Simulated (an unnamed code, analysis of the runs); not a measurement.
# linear Bi chain: one bond drawn out, part 3 of 4

Aim: how does the conductance of a linear Bi chain fall as one bond is opened?

unnamed code; DFT PBEsol, plane waves, PAW; relaxation of a chain's period (the session's first sound run).

So far, conductance of the junction (G₀): step 4 (transmission between the leads, stretch of the bond -0.2 Å) 2.93; step 5 (stretch of the bond 0.3 Å) 2.79. Also conductance of the lead as this run defines it (G₀): step 3 (the wire at its relaxed period) 3.00.

## Step 6: Conductance and thermopower from T(E)

This step: Landauer integrals over the computed T(E), interpolated linearly between its energies (analysis of the runs above).

Conductance and thermopower are moments of T(E) over the thermal window; sliding the window along E stands for a gate that leaves T(E) rigid.

This step gave:

```
conductance at 300 K, interpolated from T(E) : 2.789 G₀
thermopower at 300 K                         : -0.3343 μV/K
Lorenz number over L0                        : 0.9981
```

T(E) held rigid; rough near sharp steps of T(E). Table of conductance at 300 K by shift of the leads' level:

| shift of the leads' level (eV) | conductance at 300 K (G₀) |
| --- | --- |
| -1.50 | 1.53 |
| -1.25 | 2.17 |
| -1.00 | 2.45 |
| -0.75 | 2.54 |
| -0.50 | 2.62 |
| -0.25 | 2.72 |
| 0.00 | 2.79 |
| 0.25 | 2.79 |
| 0.50 | 2.77 |
| 0.75 | 2.74 |
| 1.00 | 2.74 |
| 1.25 | 2.72 |
| 1.50 | 2.65 |

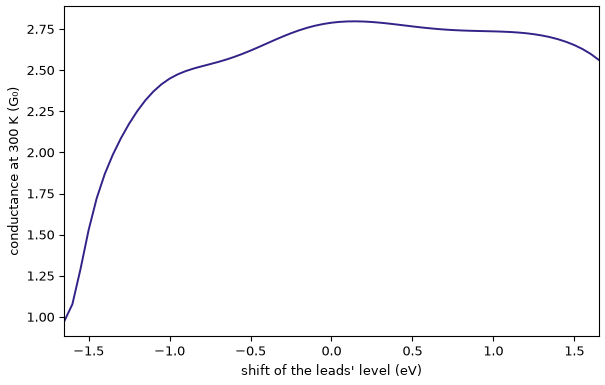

Conductance at 300 K against shift of the leads' level.

T(E) held rigid; rough near sharp steps of T(E). The thermopower at 300 K by shift of the leads' level:

| shift of the leads' level (eV) | thermopower at 300 K (μV/K) |
| --- | --- |
| -1.50 | -20.6 |
| -1.25 | -5.52 |
| -1.00 | -1.81 |
| -0.75 | -0.751 |
| -0.50 | -1.15 |
| -0.25 | -1.01 |
| 0.00 | -0.334 |
| 0.25 | 0.183 |
| 0.50 | 0.307 |
| 0.75 | 0.144 |
| 1.00 | 0.0742 |
| 1.25 | 0.374 |
| 1.50 | 1.20 |

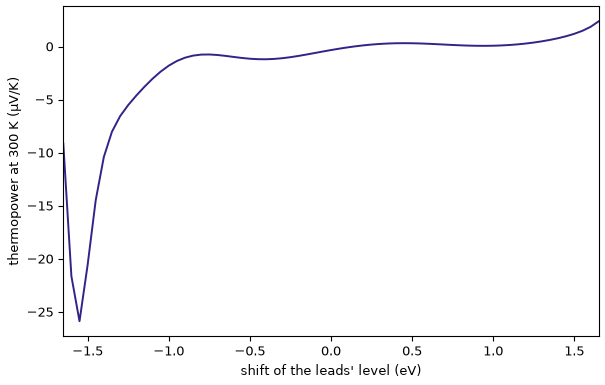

Thermopower at 300 K against shift of the leads' level.

The two levels move by half the bias each and T(E) is held rigid. Table of current from the zero-bias T(E) by bias:

| bias (V) | current from the zero-bias T(E) (μA) |
| --- | --- |
| 0.000 | 0 |
| 0.100 | 21.6 |
| 0.200 | 43.2 |
| 0.300 | 64.7 |
| 0.400 | 86.2 |
| 0.500 | 108 |
| 0.600 | 129 |
| 0.700 | 150 |
| 0.800 | 171 |
| 0.900 | 192 |
| 1.000 | 213 |
| 1.100 | 234 |
| 1.200 | 255 |
| 1.300 | 275 |
| 1.400 | 296 |
| 1.500 | 316 |
| 1.600 | 337 |
| 1.700 | 357 |
| 1.800 | 378 |
| 1.900 | 398 |
| 2.000 | 418 |

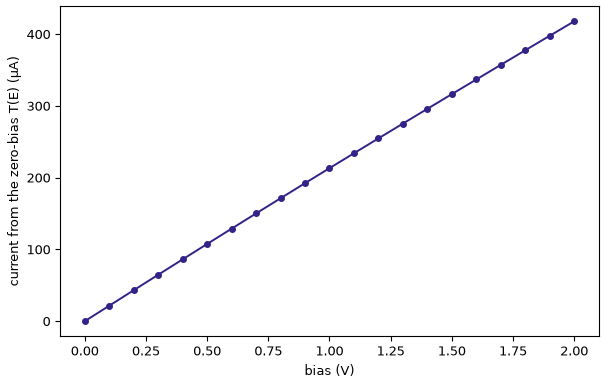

Current from the zero-bias T(E), plotted against bias.

By hand, Mott's formula: S = −(π²k²T/3e) d ln T/dE, and π²k²T/3e = 7.33 μV/K × eV at 300 K. The computed T is 2.78 at -0.075 eV and 2.80 at +0.065 eV, so d ln T/dE ≈ 0.0472 per eV and S ≈ -0.346 μV/K, against -0.334 from the integrals.

The thermopower is -0.334 μV/K. The Lorenz ratio is 1.00, where the Wiedemann-Franz law gives 1. Moving the level by up to 0.1 eV either way gives -0.61 to -0.088 μV/K.

## Step 7: Transmission between the leads, stretch of the bond 0.7 Å

This step: DFT PBEsol, plane waves, PAW; transmission of a junction in a chain (unnamed code).

The bond is now opened by 0.7 Å, the other bonds kept.

The cell differs from the one that the last finished run ended in (c 34.136 → 34.536 Å).

The input, input.yaml:

```yaml
crystal:
  lattice:
    - [7.5, 0.0, 0.0]
    - [0.0, 7.5, 0.0]
    - [0.0, 0.0, 34.5358220959]
  atoms:
    - { symbol: Bi, position: [0.5, 0.5, 0.0] }
    - { symbol: Bi, position: [0.5, 0.5, 0.081644266] }
    - { symbol: Bi, position: [0.5, 0.5, 0.163288532] }
    - { symbol: Bi, position: [0.5, 0.5, 0.244932798] }
    - { symbol: Bi, position: [0.5, 0.5, 0.326577063] }
    - { symbol: Bi, position: [0.5, 0.5, 0.408221329] }
    - { symbol: Bi, position: [0.5, 0.5, 0.510134405] }
    - { symbol: Bi, position: [0.5, 0.5, 0.591778671] }
    - { symbol: Bi, position: [0.5, 0.5, 0.673422937] }
    - { symbol: Bi, position: [0.5, 0.5, 0.755067202] }
    - { symbol: Bi, position: [0.5, 0.5, 0.836711468] }
    - { symbol: Bi, position: [0.5, 0.5, 0.918355734] }
kpoints:
  mp_grid: { grid: [1, 1, 4] }
scf:
  occupations: { method: fermi_dirac, width: 0.05 }
hamiltonian:
  xc: pbesol
output:
  transmission:
    e_range: [-2, 2]
    de: 0.035
    kmesh: [1, 1]
    reduced_basis: true
    leads: [[11, 0]]
  dos: { projected: true, e_range: [-4, 3] }
  write_potential: true
  write_density: true
  volumetric_format: npy
```

Command:

```
dft run input.yaml --threads 4 --pin off --max-ram 8192MiB --backend cpu --events-out ev --progress --plain --runs-dir out
```

Numbers of over 12 decimals in the logs are rounded to 6 here.

The program printed:

```text
[...]
Crystal: 12 atoms, lattice volume = 1942.640 Å³
Basis set: ecut = 420 eV, 37963 PW (Γ)
Bands: 108, of which v1, the nominal top of the filled ones, is band 90 counted from 1 (89 counted from 0)
Symmetry: 16 space group operations
[...]
k-points: 3 of 4
[...]
basis      : 497 plane waves across, 44 finite elements along
  points     : 1, standing for a mesh of 1 x 1
[...]
filled         : 24.3 meV under the level at which it is neutral
    channels       : 3.000000e0 a spin
[...]
junction   : crystal 0 to crystal 0, -0.70 to 31.02 Å
    transmission   : 1.971796e0 a spin
[...]
conductance    : 2.7147e14 S/m² at 300 K (2.7148e14 on every other energy)
[...]
resistance     : 1.2637e-3 Ω µm² beyond half of each lead's own
[key lines of the parts left out:]
SCF converged after 9 iterations
Free energy (F): -146887.324026 eV
Fermi energy:    -1.525939 eV
```

The job ended after 40 s (4 threads of Arm Neoverse V2, shared host; peak memory 3.2 GiB; 2.4 min of CPU time).

The transmission, one spin by energy, zero at the Fermi level:

| energy (eV) | transmission, one spin |
| --- | --- |
| -2.0000 | 0.670 |
| -1.7550 | 0.693 |
| -1.5100 | 0.811 |
| -1.2650 | 1.06 |
| -0.9850 | 1.34 |
| -0.7400 | 1.45 |
| -0.4950 | 1.58 |
| -0.2500 | 1.79 |
| -0.0050 | 1.97 |
| 0.1700 | 2.01 |
| 0.2400 | 2.00 |
| 0.4850 | 1.93 |
| 0.7650 | 1.88 |
| 1.0100 | 1.88 |
| 1.2550 | 1.85 |
| 1.5000 | 1.72 |
| 1.7450 | 1.47 |

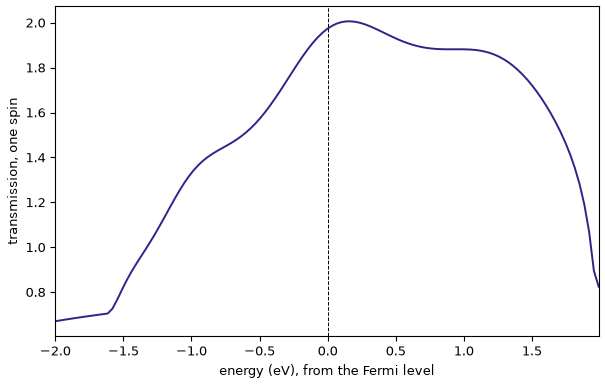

Transmission, one spin against energy.

The conductance is 1.97 G₀, with 3 channels a spin open in the lead. The conductance is 0.71 times that of the last run that gave one. The lead's Hamiltonian steps by 23.8 meV, which the program lets pass, though it counts in the error estimate.

## Step 8: The open system, stretch of the bond 1.2 Å

The bond is now opened by 1.2 Å, the other bonds kept.

The cell differs from the one that the last finished run ended in (c 34.536 → 35.036 Å).

input.yaml, the sections that differ from step 7:

```yaml
crystal:
  lattice:
    - [7.5, 0.0, 0.0]
    - [0.0, 7.5, 0.0]
    - [0.0, 0.0, 35.0358220959]
  atoms:
    - { symbol: Bi, position: [0.5, 0.5, 0.0] }
    - { symbol: Bi, position: [0.5, 0.5, 0.080479112] }
    - { symbol: Bi, position: [0.5, 0.5, 0.160958223] }
    - { symbol: Bi, position: [0.5, 0.5, 0.241437335] }
    - { symbol: Bi, position: [0.5, 0.5, 0.321916447] }
    - { symbol: Bi, position: [0.5, 0.5, 0.402395559] }
    - { symbol: Bi, position: [0.5, 0.5, 0.51712533] }
    - { symbol: Bi, position: [0.5, 0.5, 0.597604441] }
    - { symbol: Bi, position: [0.5, 0.5, 0.678083553] }
    - { symbol: Bi, position: [0.5, 0.5, 0.758562665] }
    - { symbol: Bi, position: [0.5, 0.5, 0.839041777] }
    - { symbol: Bi, position: [0.5, 0.5, 0.919520888] }
# kpoints, scf, hamiltonian, output: as in step 7
```

The program printed:

```text
[...]
Crystal: 12 atoms, lattice volume = 1970.765 Å³
Basis set: ecut = 420 eV, 38589 PW (Γ)
Bands: 108, of which v1, the nominal top of the filled ones, is band 90 counted from 1 (89 counted from 0)
Symmetry: 16 space group operations
[...]
k-points: 3 of 4
[...]
points     : 1, standing for a mesh of 1 x 1
[...]
filled         : 25.6 meV under the level at which it is neutral
    channels       : 3.000000e0 a spin
[...]
junction   : crystal 0 to crystal 0, -1.40 to 30.82 Å
    transmission   : 9.296486e-1 a spin
[...]
conductance    : 1.2806e14 S/m² at 300 K (1.2807e14 on every other energy)
[...]
resistance     : 5.3892e-3 Ω µm² beyond half of each lead's own
[key lines of the parts left out:]
SCF converged after 10 iterations
Free energy (F): -146887.021908 eV
Fermi energy:    -1.563333 eV
```

Wall time 43 s (4 threads); peak memory 3.2 GiB.

The transmission, one spin by energy, zero at the Fermi level:

| energy (eV) | transmission, one spin |
| --- | --- |
| -2.000 | 0.292 |
| -1.510 | 0.365 |
| -0.985 | 0.549 |
| -0.495 | 0.677 |
| -0.005 | 0.930 |
| 0.205 | 0.971 |
| 0.485 | 0.945 |
| 1.010 | 0.954 |
| 1.500 | 0.895 |

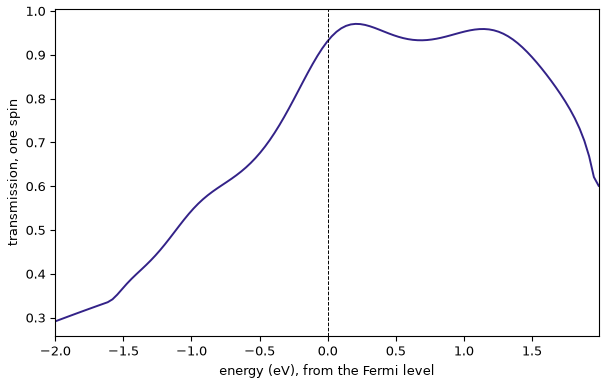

Transmission, one spin, plotted against energy.

The conductance is 0.930 G₀, with 3 channels a spin open in the lead. The conductance is 0.47 times that of the last run that gave one. The lead's Hamiltonian steps by 28.0 meV, which the program calls too much for a lead.

## Step 9: Transmission, stretch of the bond 1.8 Å

The bond is now opened by 1.8 Å, the other bonds kept.

The cell differs from the one that the last finished run ended in (c 35.036 → 35.636 Å).

The input, input.yaml:

```yaml
crystal:
  lattice:
    - [7.5, 0.0, 0.0]
    - [0.0, 7.5, 0.0]
    - [0.0, 0.0, 35.6358220959]
  atoms:
    - { symbol: Bi, position: [0.5, 0.5, 0.0] }
    - { symbol: Bi, position: [0.5, 0.5, 0.079124086] }
    - { symbol: Bi, position: [0.5, 0.5, 0.158248171] }
    - { symbol: Bi, position: [0.5, 0.5, 0.237372257] }
    - { symbol: Bi, position: [0.5, 0.5, 0.316496343] }
    - { symbol: Bi, position: [0.5, 0.5, 0.395620428] }
    - { symbol: Bi, position: [0.5, 0.5, 0.525255486] }
    - { symbol: Bi, position: [0.5, 0.5, 0.604379572] }
    - { symbol: Bi, position: [0.5, 0.5, 0.683503657] }
    - { symbol: Bi, position: [0.5, 0.5, 0.762627743] }
    - { symbol: Bi, position: [0.5, 0.5, 0.841751829] }
    - { symbol: Bi, position: [0.5, 0.5, 0.920875914] }
kpoints:
  mp_grid: { grid: [1, 1, 4] }
scf:
  occupations: { method: fermi_dirac, width: 0.05 }
hamiltonian:
  xc: pbesol
output:
  transmission:
    e_range: [-2, 2]
    de: 0.035
    kmesh: [1, 1]
    reduced_basis: true
    leads: [[11, 0]]
  dos: { projected: true, e_range: [-4, 3] }
  write_potential: true
  write_density: true
  volumetric_format: npy
  elf: true
```

The program printed:

```text
[...]
Crystal: 12 atoms, lattice volume = 2004.515 Å³
Basis set: ecut = 420 eV, 39207 PW (Γ)
Bands: 108, of which v1, the nominal top of the filled ones, is band 90 counted from 1 (89 counted from 0)
Symmetry: 16 space group operations
[...]
k-points: 3 of 4
[...]
points     : 1, standing for a mesh of 1 x 1
[...]
filled         : 39.2 meV under the level at which it is neutral
    channels       : 3.000000e0 a spin
[...]
junction   : crystal 0 to crystal 0, -1.40 to 31.42 Å
    transmission   : 2.940574e-1 a spin
[...]
conductance    : 4.0558e13 S/m² at 300 K (4.0569e13 on every other energy)
[...]
resistance     : 2.2236e-2 Ω µm² beyond half of each lead's own
[key lines of the parts left out:]
SCF converged after 11 iterations
Free energy (F): -146886.840547 eV
Fermi energy:    -1.606865 eV
```

The job ended after 40 s (4 threads; peak memory 3.3 GiB).

The transmission, one spin by energy, zero at the Fermi level:

| energy (eV) | transmission, one spin |
| --- | --- |
| -2.0000 | 0.0742 |
| -1.7550 | 0.0861 |
| -1.5100 | 0.101 |
| -1.2650 | 0.124 |
| -0.9850 | 0.155 |
| -0.7400 | 0.180 |
| -0.4950 | 0.208 |
| -0.2500 | 0.248 |
| -0.0050 | 0.294 |
| 0.2400 | 0.321 |
| 0.4850 | 0.332 |
| 0.7650 | 0.349 |
| 1.0100 | 0.372 |
| 1.2550 | 0.390 |
| 1.4300 | 0.394 |
| 1.5000 | 0.394 |
| 1.7450 | 0.386 |

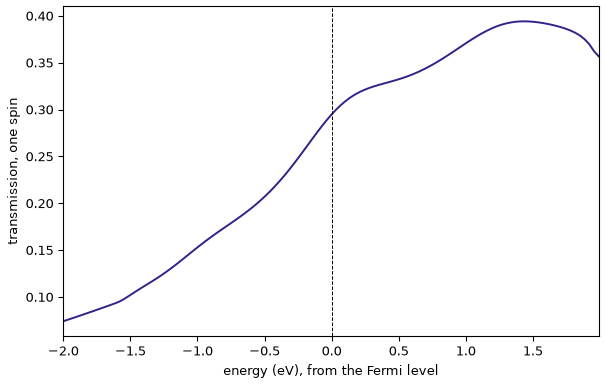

Transmission, one spin, plotted against energy.

The conductance is 0.294 G₀, with 3 channels a spin open in the lead. The conductance is 0.32 times that of the last run that gave one. The lead's Hamiltonian steps by 20.8 meV, which the program lets pass, though it counts in the error estimate.

## Step 10: Landauer integrals

This step: Landauer integrals over the computed T(E), interpolated linearly between its energies (analysis of the runs above).

This step gave:

| Quantity | Value |
| --- | --- |
| conductance at 300 K, interpolated from T(E) | 0.2944 G₀ |
| thermopower at 300 K | -3.912 μV/K |
| Lorenz number over L0 | 0.9945 |

T(E) held rigid; rough near sharp steps of T(E). The conductance at 300 K by shift of the leads' level:

| shift of the leads' level (eV) | conductance at 300 K (G₀) |
| --- | --- |
| -1.50 | 0.102 |
| -1.25 | 0.125 |
| -1.00 | 0.153 |
| -0.75 | 0.179 |
| -0.50 | 0.207 |
| -0.25 | 0.248 |
| 0.00 | 0.294 |
| 0.25 | 0.321 |
| 0.50 | 0.332 |
| 0.75 | 0.348 |
| 1.00 | 0.371 |
| 1.25 | 0.390 |
| 1.50 | 0.394 |

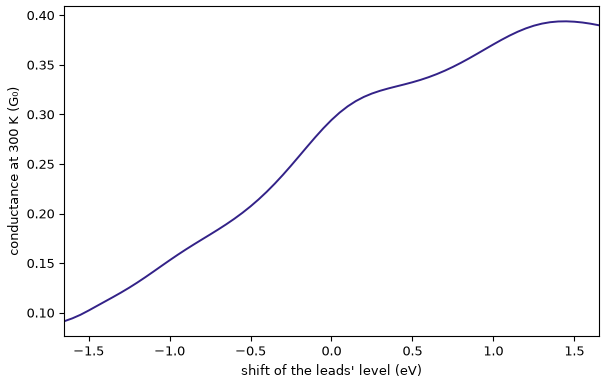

Conductance at 300 K, plotted against shift of the leads' level.

T(E) held rigid; rough near sharp steps of T(E). Table of thermopower at 300 K by shift of the leads' level:

| shift of the leads' level (eV) | thermopower at 300 K (μV/K) |
| --- | --- |
| -1.6 | -5.02 |
| -1.4 | -5.91 |
| -1.2 | -5.95 |
| -1.0 | -5.38 |
| -0.8 | -4.20 |
| -0.6 | -4.35 |
| -0.4 | -5.25 |
| -0.2 | -5.46 |
| 0.0 | -3.91 |
| 0.2 | -1.77 |
| 0.4 | -0.922 |
| 0.6 | -1.26 |
| 0.8 | -1.79 |
| 1.0 | -1.84 |
| 1.2 | -1.16 |
| 1.4 | -0.167 |
| 1.6 | 0.510 |

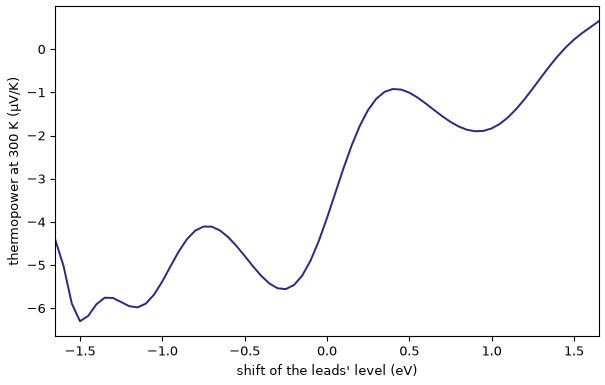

Thermopower at 300 K against shift of the leads' level.

The two levels move by half the bias each and T(E) is held rigid. Current from the zero-bias T(E) against bias:

| bias (V) | current from the zero-bias T(E) (μA) |
| --- | --- |
| 0.000 | 0 |
| 0.100 | 2.28 |
| 0.200 | 4.55 |
| 0.300 | 6.81 |
| 0.400 | 9.05 |
| 0.500 | 11.3 |
| 0.600 | 13.5 |
| 0.700 | 15.6 |
| 0.800 | 17.8 |
| 0.900 | 19.9 |
| 1.000 | 22.0 |
| 1.100 | 24.1 |
| 1.200 | 26.1 |
| 1.300 | 28.2 |
| 1.400 | 30.3 |
| 1.500 | 32.3 |
| 1.600 | 34.3 |
| 1.700 | 36.4 |
| 1.800 | 38.4 |
| 1.900 | 40.4 |
| 2.000 | 42.5 |

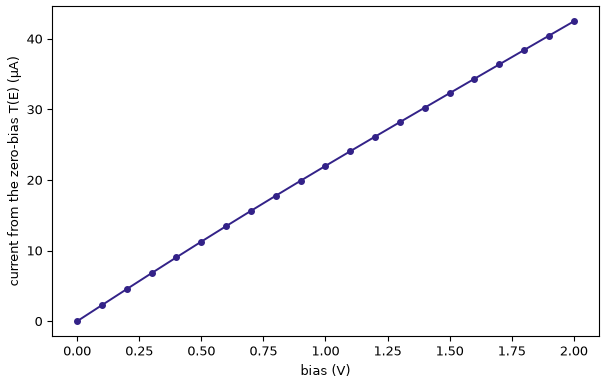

Current from the zero-bias T(E) against bias.

The thermopower is -3.91 μV/K. The Lorenz ratio is 0.99, where the Wiedemann-Franz law gives 1. Moving the level by up to 0.1 eV either way gives -4.9 to -2.8 μV/K.

## Step 11: Transmission, stretch of the bond 2.5 Å

This step: DFT PBEsol, plane waves, PAW; transmission of a junction in a chain (unnamed code).

The bond is now opened by 2.5 Å, the other bonds kept.

The cell differs from the one that the last finished run ended in (c 35.636 → 36.336 Å).

The input, input.yaml:

```yaml
crystal:
  lattice:
    - [7.5, 0.0, 0.0]
    - [0.0, 7.5, 0.0]
    - [0.0, 0.0, 36.3358220959]
  atoms:
    - { symbol: Bi, position: [0.5, 0.5, 0.0] }
    - { symbol: Bi, position: [0.5, 0.5, 0.077599781] }
    - { symbol: Bi, position: [0.5, 0.5, 0.155199562] }
    - { symbol: Bi, position: [0.5, 0.5, 0.232799343] }
    - { symbol: Bi, position: [0.5, 0.5, 0.310399124] }
    - { symbol: Bi, position: [0.5, 0.5, 0.387998906] }
    - { symbol: Bi, position: [0.5, 0.5, 0.534401313] }
    - { symbol: Bi, position: [0.5, 0.5, 0.612001094] }
    - { symbol: Bi, position: [0.5, 0.5, 0.689600876] }
    - { symbol: Bi, position: [0.5, 0.5, 0.767200657] }
    - { symbol: Bi, position: [0.5, 0.5, 0.844800438] }
    - { symbol: Bi, position: [0.5, 0.5, 0.922400219] }
kpoints:
  mp_grid: { grid: [1, 1, 4] }
scf:
  occupations: { method: fermi_dirac, width: 0.05 }
hamiltonian:
  xc: pbesol
output:
  transmission:
    e_range: [-2, 2]
    de: 0.035
    kmesh: [1, 1]
    reduced_basis: true
    leads: [[11, 0]]
  dos: { projected: true, e_range: [-4, 3] }
  write_potential: true
  write_density: true
  volumetric_format: npy
```

The program printed:

```text
[...]
Crystal: 12 atoms, lattice volume = 2043.890 Å³
Basis set: ecut = 420 eV, 40017 PW (Γ)
Bands: 108, of which v1, the nominal top of the filled ones, is band 90 counted from 1 (89 counted from 0)
Symmetry: 16 space group operations
[...]
k-points: 3 of 4
[...]
points     : 1, standing for a mesh of 1 x 1
[...]
filled         : 51.9 meV under the level at which it is neutral
    channels       : 3.000000e0 a spin
[...]
junction   : crystal 0 to crystal 0, -0.70 to 32.82 Å
    transmission   : 6.546138e-2 a spin
[...]
conductance    : 9.0429e12 S/m² at 300 K (9.0464e12 on every other energy)
[...]
resistance     : 1.0816e-1 Ω µm² beyond half of each lead's own
[key lines of the parts left out:]
SCF converged after 11 iterations
Free energy (F): -146886.767352 eV
Fermi energy:    -1.655124 eV
```

It took 36 s on 4 threads; peak memory 3.4 GiB; 2.2 min of CPU time.

The conductance is 0.0657 G₀, with 3 channels a spin open in the lead. The conductance is 0.22 times that of the last run that gave one. The lead's Hamiltonian steps by 13.9 meV, which the program lets pass, though it counts in the error estimate.

## Step 12: Transmission between the leads, stretch of the bond 3.3 Å

The bond is now opened by 3.3 Å, the other bonds kept.

The cell differs from the one that the last finished run ended in (c 36.336 → 37.136 Å).

input.yaml, the sections that differ from step 11:

```yaml
crystal:
  lattice:
    - [7.5, 0.0, 0.0]
    - [0.0, 7.5, 0.0]
    - [0.0, 0.0, 37.1358220959]
  atoms:
    - { symbol: Bi, position: [0.5, 0.5, 0.0] }
    - { symbol: Bi, position: [0.5, 0.5, 0.075928085] }
    - { symbol: Bi, position: [0.5, 0.5, 0.151856169] }
    - { symbol: Bi, position: [0.5, 0.5, 0.227784254] }
    - { symbol: Bi, position: [0.5, 0.5, 0.303712338] }
    - { symbol: Bi, position: [0.5, 0.5, 0.379640423] }
    - { symbol: Bi, position: [0.5, 0.5, 0.544431492] }
    - { symbol: Bi, position: [0.5, 0.5, 0.620359577] }
    - { symbol: Bi, position: [0.5, 0.5, 0.696287662] }
    - { symbol: Bi, position: [0.5, 0.5, 0.772215746] }
    - { symbol: Bi, position: [0.5, 0.5, 0.848143831] }
    - { symbol: Bi, position: [0.5, 0.5, 0.924071915] }
# kpoints, scf, hamiltonian, output: as in step 11
```

The program printed:

```text
[...]
Crystal: 12 atoms, lattice volume = 2088.890 Å³
Basis set: ecut = 420 eV, 40909 PW (Γ)
Bands: 108, of which v1, the nominal top of the filled ones, is band 90 counted from 1 (89 counted from 0)
Symmetry: 16 space group operations
[...]
k-points: 3 of 4
[...]
points     : 1, standing for a mesh of 1 x 1
[...]
filled         : 53.1 meV under the level at which it is neutral
    channels       : 3.000000e0 a spin
[...]
junction   : crystal 0 to crystal 0, -1.40 to 32.92 Å
    transmission   : 1.096502e-2 a spin
[...]
conductance    : 1.5175e12 S/m² at 300 K (1.5183e12 on every other energy)
[...]
resistance     : 6.5658e-1 Ω µm² beyond half of each lead's own
[key lines of the parts left out:]
SCF converged after 11 iterations
Free energy (F): -146886.746092 eV
Fermi energy:    -1.708893 eV
```

Wall time 36 s (4 threads); peak memory 3.4 GiB; 2.2 min of CPU time.

The conductance is 0.0110 G₀, with 3 channels a spin open in the lead. The conductance is 0.17 times that of the last run that gave one. The lead's Hamiltonian steps by 11.7 meV, which the program lets pass, though it counts in the error estimate.

(Part 3 of 4 ends here.)

[Logs are printed without paths, hosts, clocks, repeated set-up lines and the standing remarks that a program may print on its own settings, such as how far it seeks lower states.]

[Hosts, paths, dates, database ids (printed as entryN), source tags and the programs' standing remarks are cut or masked in the printed files.]
